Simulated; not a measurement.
# Random wurtzite alloy of AlN and GaN (72 atoms): geometry optimisation

Wanted: the relaxed structure of random wurtzite alloy of AlN and GaN (72 atoms) and its electronic structure.

Calculated with an electronic-structure code; Kohn-Sham DFT, PBE, PAW (set soft_2), plane waves.

## Step 1: The structure

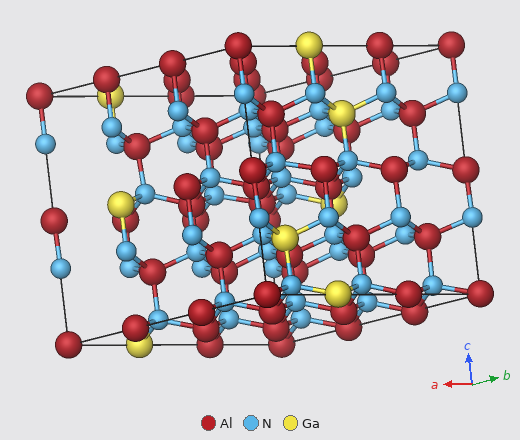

The starting structure, seen from a free direction (aluminium red, nitrogen blue, gallium yellow). Bonds to atoms that aren't drawn are left out. Some periodic images of atoms are drawn too.

The cell holds 72 atoms: 32 Al, 36 N and 4 Ga. Its edges and angles: a = 9.362 Å, b = 9.362 Å, c = 10.009 Å, α = 90.0°, β = 90.0°, γ = 120.0°. It derives from AlN (wurtzite) and GaN, repeated 3×3×2. Wurtzite AlN, 3 x 3 x 2 conventional cells, 4 of 36 Al sites given to Ga at random (x = 0.111), lattice by Vegard's rule (a = 3.121 Å, c = 5.005 Å); not relaxed, displaced by a Gaussian of 0.02 Å.

Structure file:

```xyz
72
Lattice="9.3618 0.0000 0.0000 -4.6809 8.1076 0.0000 0.0000 0.0000 10.0092" Properties=species:S:1:pos:R:3 pbc="T T T"
Al    0.0066    0.0173    0.0108
N    -0.0149    1.8253    0.5973
Al   -0.0002    1.8012    2.4832
N     9.3237    0.0129    3.0840
Al    0.0060    0.0131    4.9957
N    -0.0258    1.8199    5.6021
Al   -0.0129    1.8159    7.4788
N     0.0060    0.0386    8.0907
Al    7.7809    2.7275    0.0045
N    -1.6047    4.4774    0.5954
Al   -1.5785    4.4967    2.4871
N     7.7844    2.7126    3.1034
Ga   -1.5647    2.7388    4.9685
N    -1.5645    4.4978    5.6096
Al   -1.5848    4.4761    7.5061
N     7.7893    2.7160    8.0931
Al    6.2139    5.3912    9.9822
N    -3.1171    7.1960    0.5761
Al   -3.1397    7.2102    2.5409
N     6.2207    5.3880    3.0890
Al    6.1974    5.3825    5.0308
N    -3.1162    7.2049    5.6203
Al   -3.0943    7.2167    7.4976
N    -3.1215    5.4350    8.0712
Al    3.1523    0.0086    0.0056
N     3.1436    1.8058    0.5874
Al    3.1189    1.8412    2.4838
N    -1.5799    8.0979    3.1143
Al   -1.5481    8.0917    5.0255
N     3.1381    1.7782    5.5788
Al    3.1297    1.8000    7.4971
N     3.1057    0.0002    8.1212
Al    1.5959    2.6964   10.0031
N     1.5594    4.5264    0.6075
Al    1.5711    4.4777    2.4930
N     1.5541    2.7311    3.1257
Al    1.5792    2.7211    5.0265
N     1.5796    4.5585    5.5945
Al    1.6002    4.5371    7.5260
N     1.5710    2.7220    8.0695
Al   -0.0346    5.4030    9.9976
N    -0.0010    7.2062    0.6434
Al   -0.0135    7.1844    2.5030
N    -0.0141    5.4039    3.0905
Al   -0.0044    5.3960    5.0073
N    -0.0304    7.2013    5.6137
Ga    0.0066    7.2292    7.4948
N     0.0200    5.4299    8.0925
Ga    6.2603    0.0281    0.0182
N     6.2549    1.8257    0.5612
Al    6.2552    1.8034    2.4854
N     1.5846    8.0924    3.1146
Al    6.2345    0.0311    5.0313
N     6.2005    1.8313    5.6244
Al    6.2931    1.7880    7.5426
N     6.2421    0.0288    8.1023
Al    4.6735    2.7001    9.9914
N     4.6711    4.5055    0.6172
Al    4.6632    4.4872    2.4936
N     4.6941    2.6965    3.0828
Al    4.6688    2.6968    4.9723
N     4.6847    4.5258    5.6066
Al    4.6630    4.4986    7.4954
N     4.6713    2.6880    8.1153
Al    3.1107    5.4036    0.0161
N     3.1236    7.2661    0.5911
Ga    3.1184    7.1868    2.4964
N     3.1394    5.3966    3.0935
Al    3.1487    5.3579    5.0337
N     3.1460    7.2002    5.5600
Al    3.1114    7.2130    7.4941
N     3.1019    5.3970    8.1008
```

What the set-up can't give: The host structure and its lattice constant were typed by rule, without a check against the phase diagram. The Brillouin zone is sampled at Γ only, in a cell whose shortest periodic width is 8 Å.

## Step 2: Single point at the start

The forces at the start show how far the geometry lies from a minimum of this functional.

Contents of input.yaml:

```yaml
crystal:
  lattice:
    - [9.3618, 0.0, 0.0]
    - [-4.6809, 8.10756, 0.0]
    - [0.0, 0.0, 10.0092]
  atoms:
    - { symbol: Al, position: [0.00177, 0.00213, 0.00108] }
    - { symbol: "N", position: [0.11097, 0.22513, 0.05968] }
    - { symbol: Al, position: [0.11106, 0.22216, 0.24809] }
    - { symbol: "N", position: [0.99673, 0.00159, 0.30812] }
    [... 62 atom lines left out ...]
    - { symbol: Ga, position: [0.77631, 0.88643, 0.24941] }
    - { symbol: "N", position: [0.66816, 0.66563, 0.30907] }
    - { symbol: Al, position: [0.66676, 0.66085, 0.50291] }
    - { symbol: "N", position: [0.78009, 0.88808, 0.55549] }
    - { symbol: Al, position: [0.77718, 0.88966, 0.74872] }
    - { symbol: "N", position: [0.66418, 0.66568, 0.80934] }
kpoints:
  mp_grid: { grid: [1, 1, 1] }
hamiltonian:
  xc: pbe
scf:
  occupations: { method: fixed }
output:
  forces: true
  stress: true
  populations: true
  dos:
    method: { smearing: { sigma: 0.08 } }
    de: 0.1
    projected: { site_lists: { Al: [Al], Ga: [Ga], "N": ["N"] } }
  eigenvalues: true
```

On the command line:

```
$ dft run input.yaml --threads 4 --pin off --max-ram 8192MiB --backend cpu --events-out ev --progress --plain --runs-dir out
```

Numbers of over 12 decimals in the logs are rounded to 6 here.

The program printed:

```text
Engine: dft, aarch64-unknown-linux-gnu
Pseudopotentials: kind: paw
Pseudopotential: Al, paw, valence charge 3, recommended cutoff 420 eV (normal), Al.paw
Pseudopotential: N, paw, valence charge 5, recommended cutoff 420 eV (normal), N.paw
Pseudopotential: Ga, paw, valence charge 13, recommended cutoff 420 eV (normal), Ga.paw
Functional definition: PBE
  parameter kappa = 0.804
  parameter beta = 0.066725
  exchange = pbe_x(kappa = kappa, mu = beta*pi^2/3)
  correlation = pbe_c(beta = beta)
Crystal: 72 atoms, lattice volume = 759.712 Å³
Basis set: ecut = 420 eV, 14817 PW (Γ), exchange–correlation on 128×128×144 points (8 copies of the dense FFT grid, shifted against one another)
Bands: 236, of which v1, the nominal top of the filled ones, is band 164 counted from 1 (163 counted from 0)
Symmetry: 1 space group operations
Space group: P1 (ITA 1), of the structure as read, at distance tolerance 9.1e-5 Å
k-points: 1
Non-local potential: Al, projectors of the file, l = 0: 2, l = 1: 2, l = 2: 1
Non-local potential: N, projectors of the file, l = 0: 2, l = 1: 2, l = 2: 1
Non-local potential: Ga, projectors of the file, l = 0: 2, l = 1: 2, l = 2: 3, l = 3: 1
PAW form: soft (Blöchl's): semilocal exchange-correlation on the pseudo side does not see the compensation charge
PAW one-centre angular grid: Al, 110 points (default); XC on 64 Gauss nodes
PAW one-centre angular grid: N, 110 points (default); XC on 64 Gauss nodes
PAW one-centre angular grid: Ga, 590 points (default); XC on 64 Gauss nodes
Initial density: superposition of atomic densities (neutral atoms: chi_scale 0, normalization atom), corrected by the library's trained network
Initial wavefunctions: pseudopotential atomic-orbital guess
Functional: x = pbe(κ = 0.804, μ = 0.219515), c = pbe(β = 0.066725)
SCF iter   1: F=—  HF=-46242.646696 eV  |F-HF|=—  |Δ(HF+E_count)|=         —  Δρ=3.97e-3  dr2=1.24e-1  ethr=1.77e-3  ⟨swp⟩=5.0  Hψ=861  notcnv=0  defer=69
preconditioner: auto → Resta (q_TF=auto, 2.372 Å⁻¹)  ε∞=4.1  [insulator: Δε(μ)=3.858 eV  Ē_g=13.931 eV  n_scr=162 (ndim 8)  ℏωp=24.4 eV  f_vac=0.000  ε∞_Penn≈4.1]
SCF iter   2: F=—  HF=-46242.616159 eV  |F-HF|=—  |Δ(HF+E_count)|=   3.05e-2  Δρ=1.54e-3  dr2=1.16e-2  ethr=3.78e-5  ⟨swp⟩=2.0  Hψ=343  notcnv=0  defer=70
SCF iter   3: F=—  HF=-46242.617024 eV  |F-HF|=—  |Δ(HF+E_count)|=   8.65e-4  Δρ=7.39e-4  dr2=3.15e-3  ethr=3.55e-6  ⟨swp⟩=2.0  Hψ=174  notcnv=0  defer=70
SCF iter   4: F=—  HF=-46242.617638 eV  |F-HF|=—  |Δ(HF+E_count)|=   6.15e-4  Δρ=1.32e-4  dr2=1.05e-4  ethr=9.60e-7  ⟨swp⟩=2.0  Hψ=305  notcnv=0  defer=70
SCF iter   5: F=—  HF=-46242.617630 eV  |F-HF|=—  |Δ(HF+E_count)|=   8.58e-6  Δρ=6.40e-5  dr2=2.39e-5  ethr=3.19e-8  ⟨swp⟩=2.0  Hψ=336  notcnv=0  defer=64
SCF iter   6: F=—  HF=-46242.615245 eV  |F-HF|=—  |Δ(HF+E_count)|=   2.39e-3  Δρ=3.07e-5  dr2=6.50e-6  ethr=7.30e-9  ⟨swp⟩=2.0  Hψ=400  notcnv=0  defer=64
SCF iter   7: F=—  HF=-46242.615246 eV  |F-HF|=—  |Δ(HF+E_count)|=   7.11e-7  Δρ=7.69e-6  dr2=4.03e-7  ethr=1.98e-9  ⟨swp⟩=2.0  Hψ=333  notcnv=0  defer=64
SCF iter   8: F=-46242.615246 eV  HF=-46242.615246 eV  |F-HF|=4.12e-9  |Δ(HF+E_count)|=   1.30e-7  Δρ=1.84e-6  dr2=2.60e-8  ethr=3.05e-11  ⟨swp⟩=21.0  Hψ=1638  notcnv=0
SCF 1 converged in 8 iterations: F = -46242.615246 eV  dr2 = 2.60e-8
  greatest PAW one-centre occupation: 0.996 electrons in one spin orbital (limit 2), on the Ga atom at site 66 (counted from 0), in its partial waves of l = 2
SCF converged after 8 iterations
Free energy (F): -46242.615246 eV
Harris-Foulkes:  -46242.615246 eV  (|F-HF|=4.12e-9)
Internal energy: -46242.615246 eV  (E = F + TS)
E sigma→0 (E₀):  -46242.615246 eV
Fermi energy:    7.564269 eV
--- Per-component energies (eV) ---
  E_band       = 429.641712
  E_kinetic    = 6108.773456
  E_local      = -18462.308586  (includes V_loc(G=0)·N_el)
  E_nonlocal   = 3667.588300
  E_hartree    = 7802.632268
  E_xc         = -3776.382426
  E_vxc        = -3994.864146  (∫ρ·V_xc dr)
  E_paw        = -27527.633388  (= ΣΔE_a)
  E_vpaw       = -2494.811548  (= ΣTr[D̂ρ^β])
  E_aug_tail   = 0.002903  (compensation charges beyond the density's cutoff)
  E_ewald      = -14055.287774
  E_smearing   = -0.000000  (= −TS)
  E_closure    = -0.000000  (closes the sum)
  Σ components = -46242.615246   (vs F -46242.615246, Δ=0.00e0)
--- Forces (eV/Å), atoms counted from 1 ---
  atom   1  Al     0.25768815     0.04411048    -0.33428824
  atom   2  N      0.47686021     0.10820913    -0.25931377
  atom   3  Al    -0.15159835     0.23918200     0.47779627
  atom   4  N      1.61335879     0.59416118     0.50764642
  atom   5  Al    -0.07100843    -0.03850919     0.19308004
  atom   6  N      1.34010187    -0.42345134    -0.09609639
  atom   7  Al     0.26639709     0.10587699     0.47830398
  atom   8  N     -0.18005703    -0.50922819     0.04464496
  atom   9  Al     0.55701167    -0.42823526    -0.29101375
  atom  10  N      0.39800770     0.68545796    -0.33620373
  atom  11  Al     0.00111847     0.34144919     0.38732268
  atom  12  N      0.30948702    -0.16465421    -1.87342578
  atom  13  Ga    -0.39511457    -0.69392945     0.67279302
  atom  14  N     -0.13327265     1.36721698     0.25932469
[...]
atom  71  Al     0.50244378     0.12261518    -0.03643894
  atom  72  N      0.85892805     0.61231723     0.26107733
  max |Σ_I F_I| component: 3.22e-4 eV/Å
--- Stress (GPa, compression-positive) ---
        4.985691       0.157399       0.215043
        0.157399       5.073682      -0.254732
        0.215041      -0.254733       3.730359
  P = ⅓ Tr σ = 4.5966 GPa (45.966 kbar)
--- Band table (eV) ---
  k-point 0: bands = ["-7.8026", "-7.0477", "-7.0272", "-6.8587", [... 220 levels ...], "17.1531", "17.1652", "17.4376", "17.5004", "17.5624", "17.6090", "17.6200", "17.6976", "17.7349", "17.7557", "17.9515", "18.3410"]
--- Löwdin populations: 72 sites ---
  site symbol       q [e]
     0     Al      1.8915
     1      N      6.0391
     2     Al      1.8834
[...]
71      N      6.0486
  spilling = 0.006833 (of n_electrons = 328.000000)
```

Elapsed: 8.6 s, on 4 threads of Arm Neoverse V1, shared host; peak memory 0.9 GiB.

The run gave:

```yaml
free_energy: -46242.6152 eV
free_energy_per_atom: -642.2585 eV/atom
scf_cycles: 8
pressure: 4.597 GPa
r_m_s_force_component: 0.5441 eV/Å
longest_force: 2.05 eV/Å
fermi_energy: 7.564 eV
spacing_of_highest_filled_and_lowest_empty_level: 3.837 eV
spilling_of_the_projection: 0.006833
```

The r.m.s. force component of 0.54 eV/Å and the pressure of 4.6 GPa set the starting point.

Length of the force by element:

| element | coordination | atoms | mean length of the force (eV/Å) | spread | least | most |
| --- | --- | --- | --- | --- | --- | --- |
| Al | all | 32 | 0.715 | 0.351 | 0.150 | 1.67 |
| Ga | all | 4 | 0.647 | 0.323 | 0.235 | 1.04 |
| N | all | 36 | 0.953 | 0.498 | 0.231 | 2.05 |

## Step 3: Cell and atoms relaxed

Cell and atoms are freed together, to release stress as well as forces.

input.yaml, the sections that differ from step 2:

```yaml
output:
  forces: true
relax:
  f_tol: 0.05
  max_steps: 200
  cell: {}
# crystal, kpoints, hamiltonian, scf: as in step 2
```

The program printed:

```text
[...]
Crystal: 72 atoms, lattice volume = 759.712 Å³
Basis set: ecut = 420 eV, 14817 PW (Γ), exchange–correlation on 128×128×144 points (8 copies of the dense FFT grid, shifted against one another)
Bands: 236, of which v1, the nominal top of the filled ones, is band 164 counted from 1 (163 counted from 0)
Symmetry: 1 space group operations
[...]
k-points: 1
[...]
SCF iter   1: F=—  HF=-46242.645376 eV  |F-HF|=—  |Δ(HF+E_count)|=         —  Δρ=3.96e-3  dr2=1.23e-1  ethr=1.77e-3  ⟨swp⟩=5.0  Hψ=803  notcnv=0  defer=69
[...]
SCF iter   3: F=—  HF=-46242.617043 eV  |F-HF|=—  |Δ(HF+E_count)|=   8.63e-4  Δρ=7.33e-4  dr2=3.12e-3  ethr=3.54e-6  ⟨swp⟩=2.0  Hψ=174  notcnv=0  defer=45
automatic band count: iteration 3 solves 211 bands in place of 236: the levels show a gap, and the empty bands left out lie too high to hold charge; the band table lists the bands solved (type scf.n_extra_bands for more)
SCF iter   4: F=—  HF=-46242.617645 eV  |F-HF|=—  |Δ(HF+E_count)|=   6.02e-4  Δρ=1.39e-4  dr2=1.17e-4  ethr=9.51e-7  ⟨swp⟩=2.0  Hψ=305  notcnv=0  defer=45
[...]
SCF iter   8: F=-46242.615246 eV  HF=-46242.615246 eV  |F-HF|=6.64e-9  |Δ(HF+E_count)|=   1.84e-7  Δρ=1.96e-6  dr2=2.89e-8  ethr=3.05e-11  ⟨swp⟩=4.0  Hψ=651  notcnv=0
SCF 1 converged in 8 iterations: F = -46242.615246 eV  dr2 = 2.89e-8
[...]
relax step   1: F+E_penalty+E_count = -46242.61524570 eV  Δ(F+E_penalty+E_count) = +0.000e0 eV  max|allowed force component| = 1.873e0 eV/Å  Δτ_max = 0.0000 Å  P = +4.597 GPa  Ω = 759.712 Å³  (8 SCF iters, dr2 threshold 1.00e-7 eV, accepted)
[...]
relax step   2: F+E_penalty+E_count = -46243.71981145 eV  Δ(F+E_penalty+E_count) = -1.105e0 eV  max|allowed force component| = 9.048e-1 eV/Å  Δτ_max = 0.0571 Å  P = +1.881 GPa  Ω = 768.128 Å³  energy of the carried Pulay correction = -2.704e-2 eV  (6 SCF iters, dr2 threshold 7.20e-6 eV, accepted)
[...]
relax step   3: F+E_penalty+E_count = -46244.08053651 eV  Δ(F+E_penalty+E_count) = -3.607e-1 eV  max|allowed force component| = 6.405e-2 eV/Å  Δτ_max = 0.0466 Å  P = +0.047 GPa  Ω = 774.403 Å³  energy of the carried Pulay correction = -4.701e-2 eV  (6 SCF iters, dr2 threshold 7.20e-6 eV, accepted)
[...]
relax step   4: F+E_penalty+E_count = -46244.08172151 eV  Δ(F+E_penalty+E_count) = -1.185e-3 eV  max|allowed force component| = 5.418e-3 eV/Å  Δτ_max = 0.0044 Å  P = +0.006 GPa  Ω = 774.578 Å³  energy of the carried Pulay correction = -4.756e-2 eV  (6 SCF iters, dr2 threshold 2.56e-7 eV, accepted)
relax step   5: F+E_penalty+E_count = -46244.13038900 eV  Δ(F+E_penalty+E_count) = -4.867e-2 eV  max|allowed force component| = 5.493e-3 eV/Å  Δτ_max = 0.0000 Å  P = +0.120 GPa  Ω = 774.578 Å³  stress off target by 1.30e-1 GPa  SCF on the basis re-selected at this cell (its energy is not comparable with the rows above)  (6 SCF iters)
[...]
relax step   6: F+E_penalty+E_count = -46244.12904526 eV  Δ(F+E_penalty+E_count) = +1.344e-3 eV  max|allowed force component| = 1.283e-3 eV/Å  Δτ_max = 0.0004 Å  P = +0.000 GPa  Ω = 775.053 Å³  energy of the carried Pulay correction = -1.538e-3 eV  (5 SCF iters, dr2 threshold 4.19e-8 eV, accepted)
[...]
relax step   7: F+E_penalty+E_count = -46244.13011150 eV  Δ(F+E_penalty+E_count) = -1.066e-3 eV  max|allowed force component| = 1.280e-3 eV/Å  Δτ_max = 0.0000 Å  P = +0.002 GPa  Ω = 775.053 Å³  stress off target by 4.24e-3 GPa  SCF on the basis re-selected at this cell (its energy is not comparable with the rows above)  (5 SCF iters)
[...]
SCF converged after 5 iterations
Free energy (F): -46244.130112 eV
[...]
Internal energy: -46244.130112 eV  (E = F + TS)
E sigma→0 (E₀):  -46244.130112 eV
Fermi energy:    7.348807 eV
[...]
--- Forces (eV/Å), atoms counted from 1 ---
  atom   1  Al     0.00009135    -0.00008434    -0.00005060
  atom   2  N      0.00017516     0.00033040     0.00062532
  atom   3  Al     0.00032096    -0.00035721    -0.00056046
  atom   4  N      0.00101983     0.00036706     0.00051765
  atom   5  Al    -0.00008059     0.00025664    -0.00086207
  atom   6  N      0.00022594    -0.00025897     0.00072725
  atom   7  Al     0.00028799    -0.00005580    -0.00080182
  atom   8  N     -0.00025924     0.00008442     0.00029719
  atom   9  Al    -0.00001228    -0.00003718    -0.00026505
  atom  10  N      0.00011319     0.00016354     0.00041135
  atom  11  Al     0.00001418     0.00024040    -0.00024231
  atom  12  N     -0.00016010     0.00016160     0.00023748
  atom  13  Ga     0.00035457     0.00068091     0.00024669
  atom  14  N     -0.00009323     0.00016870     0.00041015
[...]
atom  71  Al     0.00001744    -0.00036767     0.00003750
  atom  72  N      0.00028091     0.00012466     0.00045418
  max |Σ_I F_I| component: 1.54e-4 eV/Å
--- Stress (GPa, compression-positive) ---
        0.001446      -0.000868       0.000556
       -0.000868       0.003648      -0.000911
        0.000555      -0.000912       0.000524
  P = ⅓ Tr σ = 0.0019 GPa (0.019 kbar)
--- Relaxed structure (5 steps of the walk, 5 accepted, 2 SCFs on fresh bases) ---
  F+E_penalty+E_count = -46244.13011150 eV   max|allowed force component| = 1.280e-3 eV/Å   (the final SCF, on the basis selected at the relaxed cell)
  cell:  # Å, volume = 775.0527 Å³
    - [9.444663, -0.000143979, -4.446188319156955e-5]
    - [-4.722456, 8.179776, -0.000424597]
    - [-4.753657215931315e-5, -0.000551632, 10.032454]
  atoms:
    - { symbol: Al, position: [0.00176644, 0.000687624, -0.000856072] }
    - { symbol: N, position: [0.111390, 0.222463, 0.057726] }
    - { symbol: Al, position: [0.112544, 0.223060, 0.249252] }
    - { symbol: N, position: [1.006253, 0.00388104, 0.311402] }
[...]
- { symbol: N, position: [0.666523, 0.666796, 0.807758] }
```

Elapsed: 27 s, on 4 threads; peak memory 0.87 GiB.

Step by step:

| step | energy less that of the first step (eV) | largest force component (eV/Å) | pressure (GPa) | volume (Å³) |
| --- | --- | --- | --- | --- |
| 1 | 0.0000 | 1.8734 | 4.60 | 759.71 |
| 2 | -1.1046 | 0.9048 | 1.88 | 768.13 |
| 3 | -1.4653 | 0.0640 | 0.05 | 774.40 |
| 4 | -1.4665 | 0.0054 | 0.01 | 774.58 |
| 5* | -1.5151 | 0.0055 | 0.12 | 774.58 |
| 6 | -1.5138 | 0.0013 | 0.00 | 775.05 |
| 7* | -1.5149 | 0.0013 | 0.00 | 775.05 |

Relaxation steps marked * repeat the geometry before them on a plane-wave basis chosen anew for their cell, so energy and pressure can jump there.

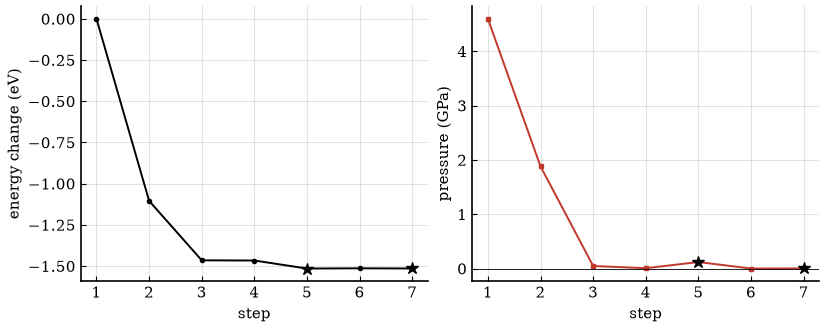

Energy and pressure along the relaxation. Stars mark steps on a basis chosen anew.

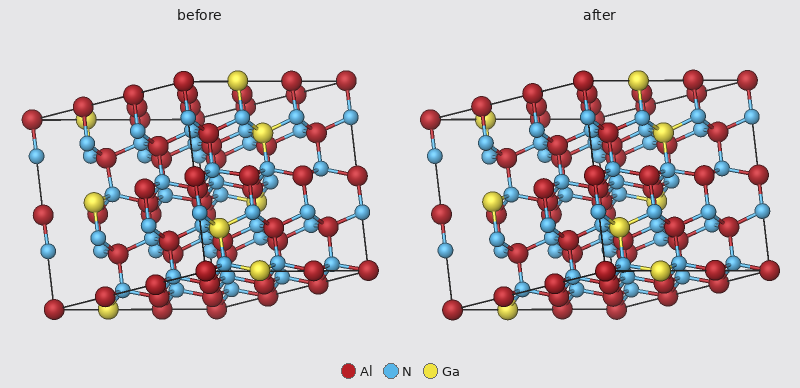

The structure before and after the relaxation, drawn at the same scale. Bonds to atoms that aren't drawn are left out.

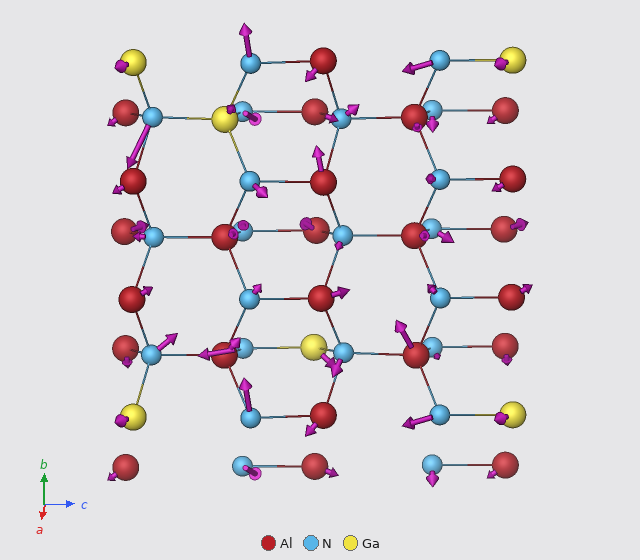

Displacements in the relaxation, exaggerated, measured against the changing cell; the longest in the cell stands for 0.10 Å. Drawn is a slice 4 Å thick, seen along the normal of the bc plane. Bonds to atoms that aren't drawn are left out.

| cell as run | before | after | change |
| --- | --- | --- | --- |
| a (Å) | 9.362 | 9.445 | +0.9 % |
| b (Å) | 9.362 | 9.445 | +0.9 % |
| c (Å) | 10.009 | 10.032 | +0.2 % |
| volume (Å³/atom) | 10.55 | 10.76 | +2.0 % |

The atoms that moved most (Å, as changes of fractional coordinates times the final cell):

| atom | dx | dy | dz | length |
| --- | --- | --- | --- | --- |
| N66 | 0.037 | -0.081 | -0.044 | 0.099 |
| N46 | 0.023 | 0.007 | -0.094 | 0.097 |
| N4 | 0.079 | 0.019 | 0.033 | 0.088 |
| N52 | -0.061 | 0.046 | -0.013 | 0.077 |
| N12 | 0.020 | -0.004 | -0.075 | 0.077 |
| N6 | 0.064 | -0.032 | 0.020 | 0.074 |
| Al55 | -0.055 | 0.035 | -0.033 | 0.073 |
| N48 | -0.019 | -0.064 | 0.030 | 0.073 |

The relaxation changed the energy by -21.0 meV/atom, and atoms moved by 0.045 Å r.m.s., 0.099 Å at most.

(Part 1 of 2 ends here.)

[Logs are printed without paths, hosts, clocks, repeated set-up lines and the standing remarks that a program may print on its own settings, such as how far it seeks lower states.]

[Hosts, paths, dates, database ids (printed as entryN), source tags and the programs' standing remarks are cut or masked in the printed files.]
